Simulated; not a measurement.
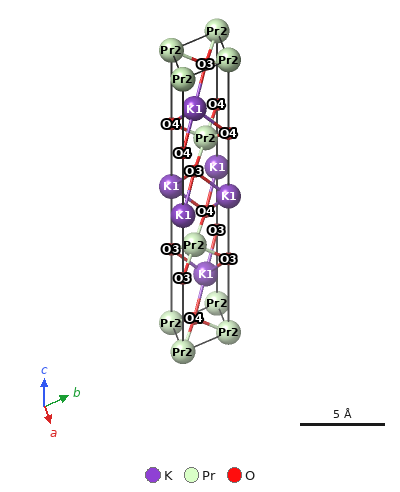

Fig. 1: The structure as given in the input (ball-and-stick view of the cell 3 times as large as that of the calculation, set on its symmetry axes, seen at an oblique angle; atoms are numbered from 1 in the order of the input). Near neighbours in the crystal (not all of them lie inside the picture): K has 6 O at 2.85 Å; Pr has 6 O at 2.41 Å; O has 3 K at 2.85 Å and 3 Pr at 2.41 Å.

**Density-of-states calculation of KPrO2**

The run: density-of-states calculation of KPrO2 (R-3m, 4 atoms in the cell). Method and program: DFT PBE, scalar-relativistic, plane waves, PAW, no spin polarisation.

It belongs to a series of runs on one base structure; here: no spin, no U: the state that is screened. Figures and captions count atoms from 1; the log counts them from 0 in places.

## Input file
```yaml
crystal:
  lattice:
    - [1.8135486898, 1.0470528242, 6.2609847213]
    - [-1.8135486898, 1.0470528242, 6.2609847213]
    - [0.0, -2.0941056485, 6.2609847213]
  atoms:
    - { symbol: K, position: [0.5, 0.5, 0.5] }
    - { symbol: Pr, position: [0.0, 0.0, 0.0] }
    - { symbol: O, position: [0.2699622059, 0.2699622059, 0.2699622059] }
    - { symbol: O, position: [0.7300377941, 0.7300377941, 0.7300377941] }
basis:
  ecutwfc: 420
  ecutrho_ratio: 4
kpoints:
  mp_grid: { grid: [4, 4, 4] }
hamiltonian:
  xc: pbe
scf:
  occupations: { method: gaussian, width: 0.05 }
  n_extra_bands: 21
output:
  forces: true
  stress: true
  eigenvalues: true
  populations: true
  hubbard: { sites: [{ species: Pr, l: f }] }
  dos: { projected: true, de: 0.02 }
  write_density: true
  write_potential: true
  elf: true
  volumetric_format: npy
```

Machine: 4 threads of Arm Neoverse V1, 24 GiB of memory available, shared host.

Command:
```bash
dft run input.yaml --threads 4 --pin off --max-ram 6144MiB --backend cpu --events-out ev --progress --plain --runs-dir out
```

## Log
```
basis.fft_grid_basis auto: the FFT boxes are laid along the combinations [[1, -1, 0], [0, 1, 0], [0, -1, 1]] of the cell's own vectors, 3.627, 6.602 and 3.627 Å long. The dense box has 25×45×25 points. Along the cell's own vectors, as sized, it would have 45×45×45, 3.24 times as many. Of the 12 symmetry operations that the crystal satisfies within crystal.symmetry.tolerance (time reversal apart; of a slab, those that keep its plane) the dense box along the cell's own vectors carries 12, and the one as laid loses 8 of those. basis.fft_grid_basis: typed keeps the cell's own vectors: state it where this run's energies or levels are differenced outside the engine with another run's, or held beside a run that keeps those vectors. Those combinations have planes normal to reciprocal vector 3, as the cell's own vectors have. Each planar average written beside output.write_density, output.write_potential has a row for each plane of the box: 25. The volumetric files lie along those combinations, not along the cell's own vectors: a cube or XSF file states them, and fields.json those of NumPy files.
Pr: projections on atomic orbitals take those of the free atom [Kr 4d10] 4f3 5s2 5p6 5d0 6s2, of charge +0.00 (hamiltonian.pseudopotentials.projection_atoms); the dataset's partial waves leave at most 1.4e-3 of an orbital's norm unspanned inside its sphere
scf.n_extra_bands = 21 over 17 filled bands (N_el = 34.0): the run solves 38 bands
Engine: dft, aarch64-unknown-linux-gnu
Pseudopotentials: kind: paw
Pseudopotential: K, paw, valence charge 9, recommended cutoff 420 eV (normal), K.paw
Pseudopotential: Pr, paw, valence charge 13, recommended cutoff 420 eV (normal), Pr.paw
Pseudopotential: O, paw, valence charge 6, recommended cutoff 420 eV (normal), O.paw
Functional definition: PBE
  parameter kappa = 0.804
  parameter beta = 0.06672455060314922
  exchange = pbe_x(kappa = kappa, mu = beta*pi^2/3)
  correlation = pbe_c(beta = beta)
Crystal: 4 atoms, lattice volume = 71.333 Å³
Basis set: ecut = 420 eV, 1377 PW (Γ), FFT grids on a1−a2, a2, −a2+a3, exchange–correlation on 50×90×50 points (8 copies of the dense FFT grid, shifted against one another)
Bands: 38, of which v1, the nominal top of the filled ones, is band 17 counted from 1 (16 counted from 0)
Symmetry: 12 space group operations
Space group: R-3m (ITA 166), of the structure as read, at distance tolerance 4.1e-5 Å
k-points: 13 of 64
Non-local potential: K, projectors of the file, l = 0: 3, l = 1: 2, l = 2: 2
Non-local potential: Pr, projectors of the file, l = 0: 3, l = 1: 2, l = 2: 2, l = 3: 3
Non-local potential: O, projectors of the file, l = 0: 2, l = 1: 2, l = 2: 1
PAW form: soft (Blöchl's): semilocal exchange-correlation on the pseudo side does not see the compensation charge
PAW one-centre angular grid: K, 110 points (default); XC on 64 Gauss nodes
PAW one-centre angular grid: Pr, 590 points (default); XC on 64 Gauss nodes
PAW one-centre angular grid: O, 110 points (default); XC on 64 Gauss nodes
Initial density: superposition of atomic densities (neutral atoms: chi_scale 0, normalization atom), corrected by the library's trained network
Initial wavefunctions: pseudopotential atomic-orbital guess
Functional: x = pbe(κ = 0.804, μ = 0.2195149727645171), c = pbe(β = 0.06672455060314922)
SCF iter   1: F=—  HF=-9611.874573 eV  |F-HF|=—  |Δ(HF+E_count)|=         —  Δρ=1.45e-2  dr2=4.64e-2  ethr=1.77e-3  ⟨swp⟩=5.8  Hψ=2353  notcnv=0  defer=43
preconditioner: auto → LDOS  [metal: Δε(μ)=0.003 eV  Ē_g=15.806 eV  σ=0.050 eV  W_gap=0.03  n_scr=22 (ndim 8)  ℏωp=24.1 eV  f_vac=0.042  D(μ)=25.89/eV (n_scr^D=658)  β→1.0]
SCF iter   2: F=—  HF=-9612.165140 eV  |F-HF|=—  |Δ(HF+E_count)|=   2.91e-1  Δρ=4.67e-2  dr2=5.61e-1  ethr=1.36e-4  ⟨swp⟩=2.0  Hψ=943  notcnv=0  defer=149
SCF iter   3: F=—  HF=-9611.942471 eV  |F-HF|=—  |Δ(HF+E_count)|=   2.23e-1  Δρ=2.00e-2  dr2=1.05e-1  ethr=1.36e-4  ⟨swp⟩=2.4  Hψ=695  notcnv=0  defer=149
SCF iter   4: F=—  HF=-9611.911947 eV  |F-HF|=—  |Δ(HF+E_count)|=   3.05e-2  Δρ=4.38e-3  dr2=3.00e-3  ethr=1.36e-4  ⟨swp⟩=2.0  Hψ=417  notcnv=0  defer=149
SCF iter   5: F=—  HF=-9611.913393 eV  |F-HF|=—  |Δ(HF+E_count)|=   1.45e-3  Δρ=3.20e-3  dr2=2.49e-3  ethr=8.81e-6  ⟨swp⟩=2.0  Hψ=680  notcnv=0  defer=148
SCF iter   6: F=—  HF=-9611.913162 eV  |F-HF|=—  |Δ(HF+E_count)|=   2.31e-4  Δρ=2.58e-3  dr2=1.48e-3  ethr=7.32e-6  ⟨swp⟩=2.6  Hψ=532  notcnv=0  defer=148
SCF iter   7: F=—  HF=-9611.912948 eV  |F-HF|=—  |Δ(HF+E_count)|=   2.14e-4  Δρ=8.52e-4  dr2=1.57e-4  ethr=4.36e-6  ⟨swp⟩=1.5  Hψ=368  notcnv=0  defer=148
SCF iter   8: F=—  HF=-9611.912979 eV  |F-HF|=—  |Δ(HF+E_count)|=   3.17e-5  Δρ=6.90e-4  dr2=2.35e-4  ethr=4.61e-7  ⟨swp⟩=2.0  Hψ=538  notcnv=0  defer=148
SCF iter   9: F=—  HF=-9611.912947 eV  |F-HF|=—  |Δ(HF+E_count)|=   3.24e-5  Δρ=4.69e-4  dr2=6.57e-5  ethr=4.61e-7  ⟨swp⟩=2.0  Hψ=396  notcnv=0  defer=148
SCF iter  10: F=—  HF=-9611.912961 eV  |F-HF|=—  |Δ(HF+E_count)|=   1.35e-5  Δρ=2.50e-4  dr2=1.65e-5  ethr=1.93e-7  ⟨swp⟩=1.0  Hψ=456  notcnv=0  defer=145
SCF iter  11: F=—  HF=-9611.912958 eV  |F-HF|=—  |Δ(HF+E_count)|=   3.06e-6  Δρ=3.96e-5  dr2=7.15e-7  ethr=4.86e-8  ⟨swp⟩=1.2  Hψ=347  notcnv=0  defer=145
SCF iter  12: F=—  HF=-9611.912958 eV  |F-HF|=—  |Δ(HF+E_count)|=   1.29e-9  Δρ=1.89e-5  dr2=9.91e-8  ethr=2.94e-10  ⟨swp⟩=12.7  Hψ=3415  notcnv=0
SCF iter  13: F=-9611.912957 eV  HF=-9611.912958 eV  |F-HF|=1.02e-7  |Δ(HF+E_count)|=   2.06e-8  Δρ=1.52e-5  dr2=5.71e-8  ethr=2.92e-10  ⟨swp⟩=7.8  Hψ=2243  notcnv=0
SCF 1 converged in 13 iterations: F = -9611.912957 eV  dr2 = 5.71e-8
  greatest PAW one-centre occupation: 0.988 electrons in one spin orbital (limit 2), on the K atom at site 0 (counted from 0), in its partial waves of l = 0
```

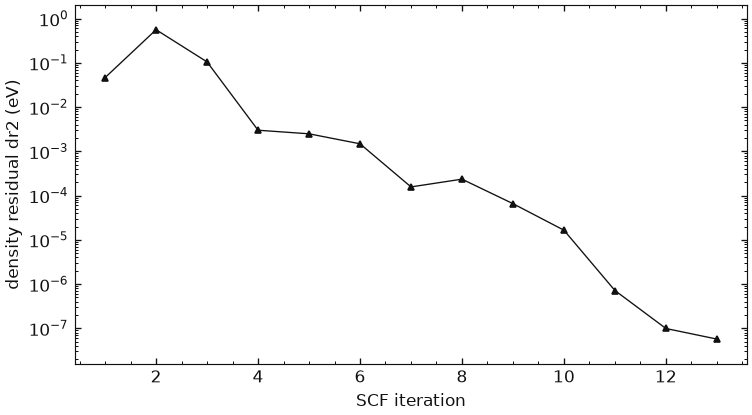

Fig. 2: Convergence of the self-consistent field: density residual dr2 against the SCF iteration. The residual comes down, with one marked jump up, by a factor of about 10, at step 2.

```
SCF converged after 13 iterations
Free energy (F): -9611.912957 eV
Harris-Foulkes:  -9611.912958 eV  (|F-HF|=1.02e-7)
Internal energy: -9611.883030 eV  (E = F + TS)
E sigma→0 (E₀):  -9611.897994 eV
Entropy (-TS):   -0.029927 eV (-7.482 meV/atom)
Fermi energy:    10.929290 eV
--- Per-component energies (eV) ---
  E_band       = -91.047658
  E_kinetic    = 953.372902
  E_local      = -1851.098062  (includes V_loc(G=0)·N_el)
  E_nonlocal   = 164.852779
  E_hartree    = 671.070598
  E_xc         = -510.795205
  E_vxc        = -604.223962  (∫ρ·V_xc dr)
  E_paw        = -6737.126619  (= ΣΔE_a)
  E_vpaw       = -96.097295  (= ΣTr[D̂ρ^β])
  E_aug_tail   = 0.004796  (compensation charges beyond the density's cutoff)
  E_ewald      = -2302.164219
  E_smearing   = -0.029927  (= −TS)
  E_closure    = -0.000000  (closes the sum)
  Σ components = -9611.912957   (vs F -9611.912957, Δ=0.00e0)
--- Forces (eV/Å), atoms counted from 1 ---
  atom   1  K      0.00000000     0.00000000     0.00000000
  atom   2  Pr     0.00000000     0.00000000    -0.00000000
  atom   3  O      0.00000000    -0.00000000     0.08769947
  atom   4  O     -0.00000000     0.00000000    -0.08769947
  max |Σ_I F_I| component: 7.23e-31 eV/Å
--- Stress (GPa, compression-positive) ---
       -2.344126       0.000000      -0.000000
        0.000000      -2.344126      -0.000000
       -0.000000      -0.000000      -0.296965
  P = ⅓ Tr σ = -1.6617 GPa (-16.617 kbar)
--- Band table (eV; the first three rows and the last of 13) ---
  k-point 0: bands = ["-25.1654", "-20.9360", "-9.3166", "-7.6570", "-6.7295", "-6.7295", "-5.2855", "-4.2207", "-4.2134", "-4.2134", "5.3412", "5.7647", "5.7647", "6.9643", "7.2091", "7.2091", "10.8363", "11.1943", "11.1943", "11.3197", "11.5758", "11.5758", "11.5819", "11.6967", "13.7190", "13.7190", "14.1108", "14.7600", "16.5387", "16.5387", "16.5880", "17.1422", "17.1422", "19.3842", "19.3842", "20.8370", "21.7889", "24.1058"]
  k-point 1: bands = ["-25.0841", "-20.9003", "-9.1319", "-8.7253", "-6.8934", "-6.1776", "-5.4878", "-4.4265", "-4.2795", "-4.2602", "5.7676", "6.0742", "6.1765", "6.5872", "7.1688", "7.1849", "10.8695", "11.0829", "11.1372", "11.2291", "11.2471", "11.4356", "11.4449", "12.8422", "13.2627", "14.5114", "14.9393", "15.0035", "15.5318", "16.7177", "17.3269", "17.5885", "17.8825", "19.0652", "20.5512", "21.4456", "23.1094", "23.5146"]
  k-point 2: bands = ["-25.0006", "-20.8640", "-9.8016", "-7.8369", "-7.3399", "-7.0490", "-4.9760", "-4.6975", "-4.3443", "-4.3154", "5.6028", "6.2026", "6.6043", "6.8922", "7.1606", "7.3027", "10.9057", "10.9380", "11.0373", "11.1189", "11.2185", "11.4196", "11.4363", "12.4493", "13.7209", "14.2013", "16.0314", "16.2592", "16.3724", "16.7564", "17.8482", "18.5661", "18.6856", "19.3108", "20.6092", "21.9182", "22.6190", "23.3888"]
  k-point 12: bands = ["-25.1651", "-20.9375", "-9.2503", "-7.7675", "-6.7294", "-6.7294", "-5.2228", "-4.2427", "-4.2139", "-4.2139", "5.7675", "5.8180", "5.8180", "6.3723", "7.1289", "7.1289", "10.7649", "11.1839", "11.1839", "11.3197", "11.4706", "11.5557", "11.5557", "12.8761", "13.5352", "13.9553", "13.9553", "14.8095", "15.3493", "16.3745", "16.3745", "17.7457", "17.7457", "18.1212", "18.1212", "22.3347", "23.6776", "25.1116"]
--- Löwdin populations: 4 sites ---
  site symbol       q [e]
     0      K      8.1544
     1     Pr     12.4469
     2      O      6.6324
     3      O      6.6324
  spilling = 0.003940 (of n_electrons = 34.000000)
--- Occupation matrices: 1 shell (Löwdin-built; ε = 2.00e-2, provisional) ---
  Pr1 f_4F: site group D3d (-3m)
  Pr1 f_4F -      Tr n = 1.2301  λ = 0.031 0.031 0.083 0.111 0.264 0.264 0.446  [2× xz2 0.33 Eu(1.00) | y(3x2-y2) 0.55 A2u(1.00) | x(x2-3y2) 1.00 A1u(1.00) | 2× z(x2-y2) 0.33 Eu(1.00) | z3 0.55 A2u(1.00)]
  Tr n, λ and their labels are of the run-group-symmetrised matrices; stabiliser: 24 of 24 elements of G0×{1,Θ} (closed), max defect 1.0e-15 at τ = 4.2e-3
```

## File populations.tsv
```
# site	symbol	l	j	q
# orbitals = lowdin
# n_electrons = 34.000000
# spilling = 0.003940
# projection_atom_Pr: [Kr 4d10] 4f3 5s2 5p6 5d0 6s2
0	K	0_3S	-	1.960928
0	K	0_4S	-	0.239199
0	K	1_3P	-	5.954322
1	Pr	0_5S	-	1.918941
1	Pr	0_6S	-	0.301828
1	Pr	1_5P	-	5.947859
1	Pr	2_5D	-	1.817990
1	Pr	3_4F	-	2.460265
2	O	0_2S	-	1.718561
2	O	1_2P	-	4.913798
3	O	0_2S	-	1.718561
3	O	1_2P	-	4.913798
```

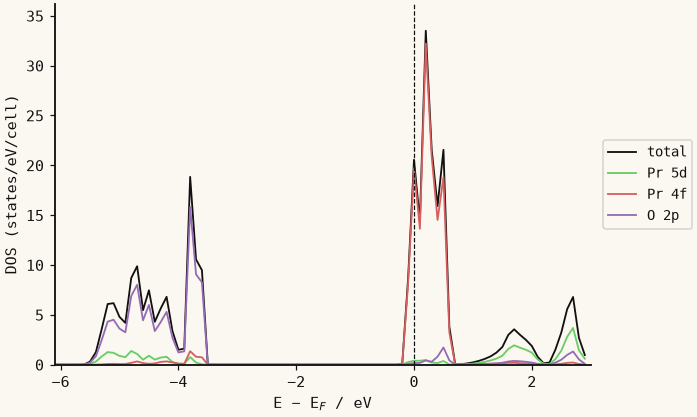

Fig. 3: Density of states (projected on Löwdin-orthogonalised atomic shells), with energies from the Fermi level. There are states at the Fermi level: a metal at this level of theory.

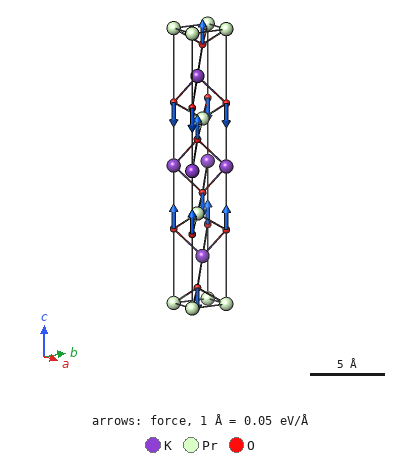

Fig. 4: Forces on the atoms as blue arrows (ball-and-stick view of the cell 3 times as large as that of the calculation, set on its symmetry axes, seen slightly off an axis). The largest act on O3, O4 (0.09 eV/Å). Atoms are counted from 1 in the order of the input and aren't labelled in the picture. 

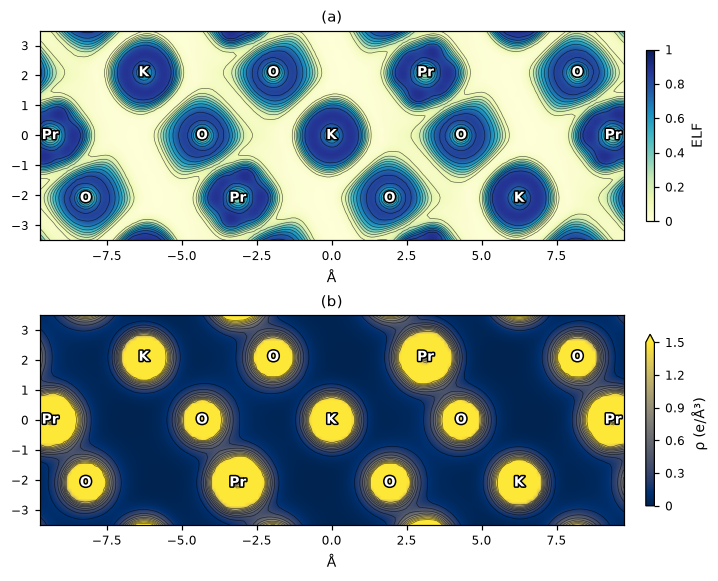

Fig. 5: (a) electron localisation function; (b) valence pseudo-density on the (110) plane of the conventional cell. Atoms in the plane: K, Pr and O. Pr–O (2.41 Å): the density is about 0.45 e/Å³ at the midpoint; the ELF is about 0.20 at the midpoint (a polar contact without a shared pair, in a metal). K–O (2.85 Å): the density is about 0.1 e/Å³ at the midpoint; the ELF is about 0.05 at the midpoint (a polar contact without a shared pair, in a metal). Away from the nuclei the density in this plane falls to 0.01 e/Å³ at its lowest. The strong features right at K and Pr lie inside the PAW spheres (semicore, d or f shells) and say nothing about bonding. In a PAW calculation such maps are meaningful between the atoms, not at the nuclei.

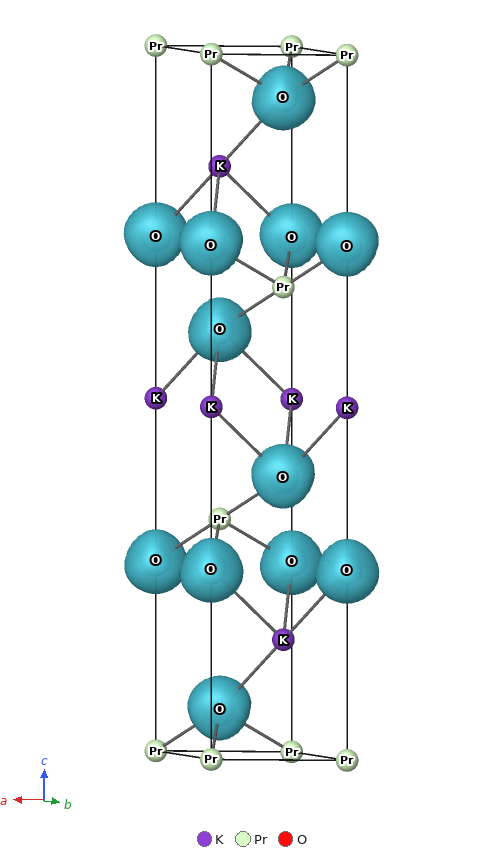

Fig. 6: Isosurface of the ELF at 0.75 (cyan), seen at an oblique angle. Only the valence region is drawn (cores and ρ < 0.01 e/Å³ removed). Sticks mark near contacts. The outline is the cell set on symmetry axes. Profiles from the grid: Pr–O (2.41 Å): the ELF is about 0.20 at the midpoint (no shared pair; the contact is polar). K–O (2.85 Å): the ELF is about 0.05 at the midpoint (no shared pair; the contact is polar).

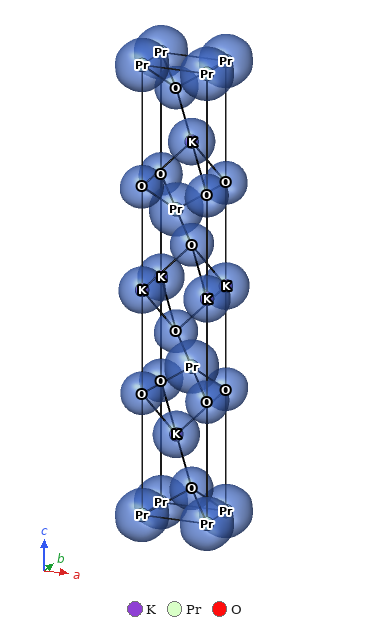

Fig. 7: Isosurface of the valence charge density (pseudo) at 0.5 e/Å³ (blue), seen slightly off an axis. Sticks mark near contacts. The outline is the cell set on symmetry axes. At this value the density breaks into separate islands; it holds about 75 % of the electrons treated as valence (semicore included). It is pinched off along the Pr–O (2.41 Å) and K–O (2.85 Å) contacts. On the grid the lowest density along these lines, outside the cores, is 0.41 e/Å³ (Pr–O, 2.41 Å) and 0.1 e/Å³ (K–O, 2.85 Å).

## Key numbers

- outcome: converged
- space group (tolerance 0.01 Å): R-3m (166)
- electrons treated: 34
- free energy: −9611.9130 eV
- Fermi energy: 10.929 eV
- gap on the k-point mesh: none (metallic)
- pressure: −1.66 GPa
- largest force (length of the vector): 0.088 eV/Å
- wall time: 1.5 s (CPU time 4.7 s)
- peak memory: 0.38 GiB

## Remarks

The f shell of Pr is treated without spin polarisation, U or a localised state, so a metallic result may be an artefact of the set-up. The k-point mesh is coarse for a cell of this size, so the results may not be converged.
